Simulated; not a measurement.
# The band structure of 1T-SbSeI monolayer

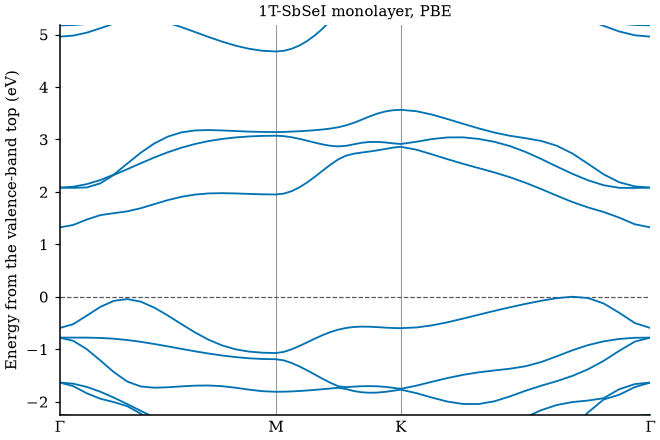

1T-SbSeI monolayer, with a = 4.100 Å in the plane. The bands below were taken from a PBE calculation by the program (a plane-wave cutoff of 420 eV and 12 × 12 × 1 k-points). Zero is the top of the valence band.

On the lines shown, the highest filled state is between Γ and K (about 31 % of the way from Γ), the lowest empty one at Γ. That makes an indirect gap of 1.32 eV. Vertical transitions start at 1.67 eV, between Γ and M (about 31 % of the way from Γ). Gaps from PBE tend to fall short of measured ones, often by a third or more. Spin–orbit coupling is left out.

| point | highest filled (eV) | lowest empty (eV) | difference (eV) |
| --- | --- | --- | --- |
| Γ | −0.60 | 1.32 | 1.92 |
| M | −1.07 | 1.95 | 3.02 |
| K | −0.60 | 2.86 | 3.46 |

Run time: 17 s on 2 threads of Intel Xeon Platinum 8375C at 2.90GHz (Ice Lake), shared host (SCF, bands and DOS, PBE-D3(BJ), SbSeI, 3 atoms, k-mesh 12×12×1, cutoff 420 eV).
